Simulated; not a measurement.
## Electronic structure of SrCo3 in real space

```
CELL_PARAMETERS angstrom
4.00683 0.00000 0.00000
0.00000 4.00683 0.00000
0.00000 0.00000 8.01365
ATOMIC_POSITIONS crystal
Sr 0.00000 0.00000 0.00000
Co 0.00000 0.50000 0.25000
Co 0.50000 0.50000 0.00000
Co 0.50000 0.00000 0.25000
Sr 0.00000 0.00000 0.50000
Co 0.00000 0.50000 0.75000
Co 0.50000 0.50000 0.50000
Co 0.50000 0.00000 0.75000
```

Space group Pm-3m (the run itself found P4mm); started from the AuCu3 prototype, which need not be the ambient phase; not relaxed (largest force 0.6 eV/Å); the SCF solution may not be the lowest one; the program warned that another magnetic order may lie lower; spin-polarised.

Method: DFT PBE, scalar-relativistic, plane waves, PAW.

In a PAW calculation such maps are meaningful between the atoms, not at the nuclei.

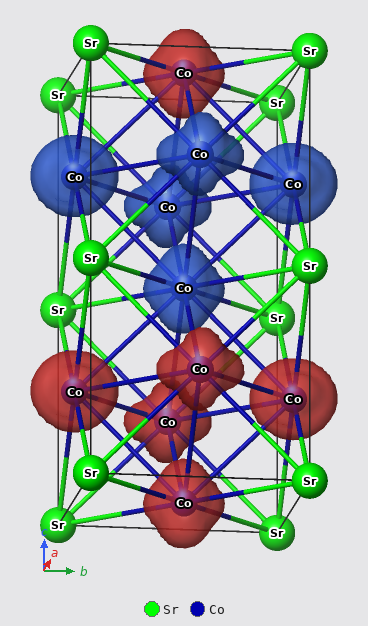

Figure 1. Isosurfaces of the spin density (up minus down) at +0.2 (red) and −0.2 e/Å³ (blue), seen at an oblique angle. Sticks mark near contacts.

Which atoms carry the moments, and with what signs?

Answer. The largest spin moments sit on Co: +1.5 μB (×2), +1.3 μB, −1.3 μB and −1.5 μB (×2) in one cell of 8 atoms: antiferromagnetic in this solution, which needn't be the ground state, with some nearest magnetic neighbours parallel and some opposed. The cell of the calculation (8 atoms) carries 0.0 μB of net spin moment.

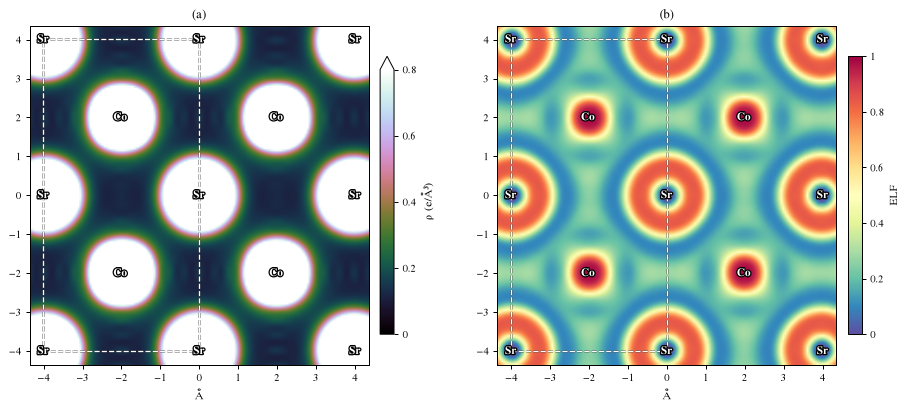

Figure 2. (a) valence electron density; (b) ELF on the (100) plane of the cell of the magnetic structure.

Describe what can be read from this map.

Answer. The section cuts through Sr and Co sites. Sr–Co (2.83 Å): the density is about 0.19 e/Å³ at the midpoint; the ELF is about 0.10 at the midpoint; no localised pair shows between them. Between the atoms the lowest density in this plane is 0.1 e/Å³. The features right at Sr and Co lie inside the PAW spheres, where the map follows smoothed inner orbitals and isn't to be read closely.

Run time: the PBE single point behind this (8 atoms in its input) took 78 s of wall time on 2 threads of Arm Neoverse V2, with a peak memory of 0.81 GiB. Launch command: `dft run input.yaml --threads 2 --pin off --max-ram 2662MiB --backend cpu --events-out ev --progress --plain --runs-dir out`. The host was shared, and the program was a development build.
